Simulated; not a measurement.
## Electronic structure of C₃H₆FNSi (SMILES C[Si](C)(F)C#N) in real space

Input

```
crystal:
  periodic: [false, false, false]
  atoms:
    - {symbol: C, position_ang: [-1.250998, -0.573096, 0.939219]}
    - {symbol: Si, position_ang: [-0.187024, -0.005299, -0.457286]}
    - {symbol: C, position_ang: [1.617772, -0.338975, -0.267341]}
    - {symbol: F, position_ang: [-0.709470, -0.645063, -1.823579]}
    - {symbol: C, position_ang: [-0.418624, 1.830460, -0.651546]}
    - {symbol: N, position_ang: [-0.542409, 2.973248, -0.723983]}
    - {symbol: H, position_ang: [-1.158898, -1.653110, 1.078212]}
    - {symbol: H, position_ang: [-2.299991, -0.337918, 0.747933]}
    - {symbol: H, position_ang: [-0.955728, -0.081448, 1.869521]}
    - {symbol: H, position_ang: [2.173150, 0.027912, -1.132922]}
    - {symbol: H, position_ang: [1.802048, -1.411543, -0.167975]}
    - {symbol: H, position_ang: [2.007272, 0.159631, 0.623749]}
basis:
  gaussian: {orbitals: def2-TZVPP}
hamiltonian: {xc: pbe0, dispersion: d4}
output: {orbitals: {seedname: orbitals}}
```

Run with:

```sh
dft run in.yaml --threads 4 --pin off --events-out ev --progress --plain --max-ram 10444MiB
```

Geometry: PBE0-D4/def2-TZVP.

Level of theory: RKS PBE0-D4/def2-TZVPP.

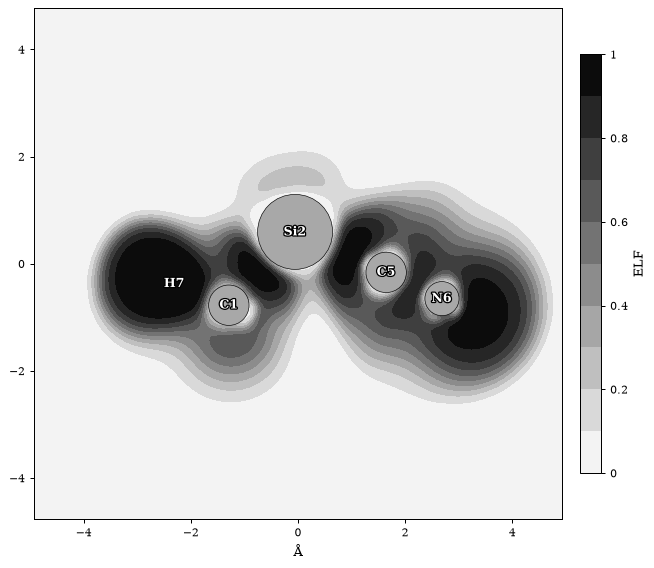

Figure 1. ELF on the plane of atoms Si2, C1 and H7. Grey discs cover the atomic cores.

**What do the fields say about this system?**

Atoms in the plane: C, Si, N and H.
C–N (1.15 Å): the ELF peaks at about 0.85 between the atoms; a multiple bond.
C–Si (1.85 Å): the ELF peaks at about 0.95 between the atoms (localised, covalent bonding).
C–H (1.09 Å): the ELF climbs to about 1 towards the hydrogen, as it does in any bond to H (an ordinary covalent bond to hydrogen).
The ELF also peaks beside N6, away from the bonds: lone-pair regions.

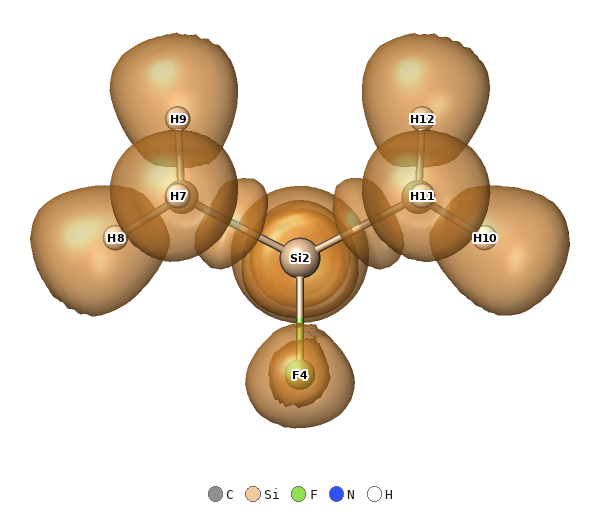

Figure 2. Isosurface of the ELF at 0.8 (orange), seen from one side. Core shells and regions of very low density are left out.

**Where are the electrons localised?**

The surface consists of one region between bonded C–N atoms (shared pairs), three regions between bonded C–Si atoms (shared pairs), six regions around hydrogen nuclei, one lobe on N, pointing away from the bonds (lone pairs) and one region wrapped around F (its lone pairs, merged into a ring or cap).


 Si–F (1.60 Å): the ELF peaks at about 0.85 in the valence shell of F, 0.6 Å from its nucleus, and is about 0.55 at the midpoint.

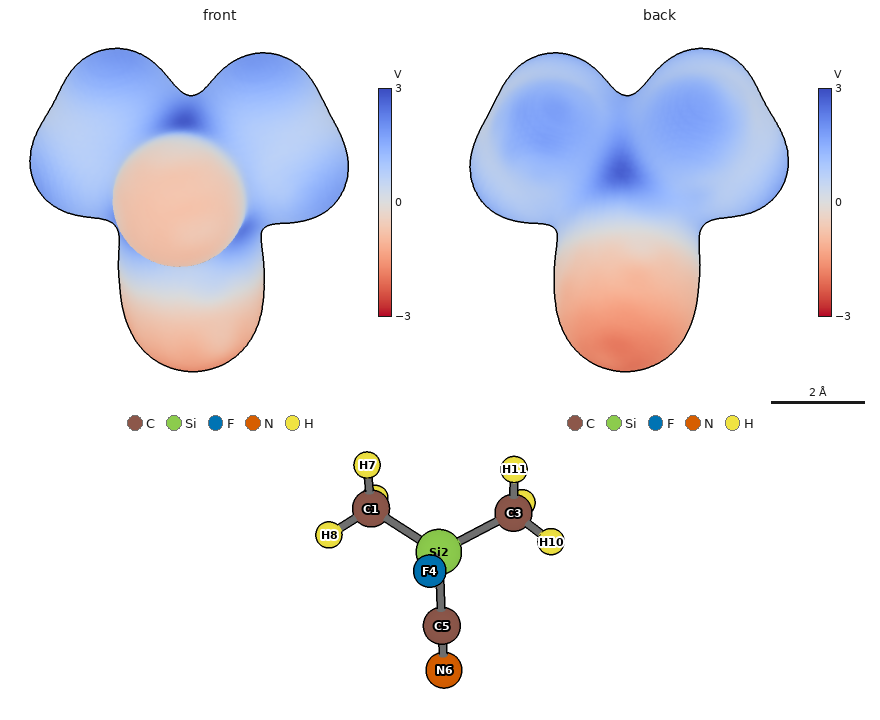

Figure 3. The electrostatic potential painted on the density surface at 0.004 e/bohr³, seen from the front and from behind; the colour scale runs from red (negative) to blue (positive). The bare structure is drawn below in the same view.

**Describe the electrostatic potential map.**

The most negative region (about −1.9 V, or −44 kcal/mol for a unit charge) lies over N6, the most positive (about +2.6 V, or +60 kcal/mol for a unit charge) over Si2. N6 is a likely acceptor of a hydrogen bond.

The PBE0-D4/def2-TZVPP single point behind this (12 atoms in its input) took 3.6 s on 4 threads of Arm Neoverse V1. The host was shared, so the time is rough. The program was a development build.
